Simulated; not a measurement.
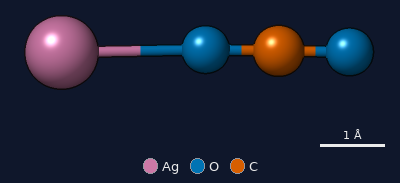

Starting structure of AgCO2 (charge +1) (coarse preliminary run). Style: ball-and-stick. Shown face on.

Method: RKS PBE-D4/def2-SVP.

The input:
```yaml
crystal:
  periodic: [false, false, false]
  atoms:
    - {symbol: Ag, position_ang: [-0.701700, -0.254900, -2.468200]}
    - {symbol: O, position_ang: [-0.105400, -0.024600, -0.271400]}
    - {symbol: C, position_ang: [0.238400, 0.083500, 0.833900]}
    - {symbol: O, position_ang: [0.568800, 0.195900, 1.905700]}
basis:
  gaussian: {orbitals: def2-SVP}
total_charge: 1
hamiltonian: {xc: pbe, dispersion: d4}
relax: {f_tol: 0.03, max_steps: 250}
```

Launched with:
```bash
dft run in.yaml --threads 4 --pin off --events-out ev --progress --plain --max-ram 9574MiB
```

### What does the optimiser find from here?

After 3 geometry steps the energy has fallen by 2.16 kcal/mol. Largest force component: 3.7 eV/Å at the start, 0.025 eV/Å at the end. The largest move after the best rigid fit is that of O2, 0.029 Å. By element the largest moves are O 0.029 Å, Ag 0.006 Å, C 0.004 Å. Near-neighbour distances that change, for instance: Ag1–O2 2.288 → 2.253 Å, C3–O4 1.127 → 1.158 Å, O2–C3 1.163 → 1.188 Å. Cost: 1.2 s on 4 threads of AMD EPYC 9R45 96-Core (shared host).

History of the run:

| step | E − E(0), kcal/mol | largest force component, eV/Å |
| --- | --- | --- |
| 0 | 0.00 | 3.7040 |
| 1 | -2.15 | 0.2260 |
| 2 | -2.16 | 0.0354 |
| 3 | -2.16 | 0.0255 |

Final geometry:

```xyz
4

Ag   -0.7001   -0.2543   -2.4626
O    -0.1139   -0.0279   -0.2990
C     0.2372    0.0841    0.8302
O     0.5769    0.1980    1.9313
```
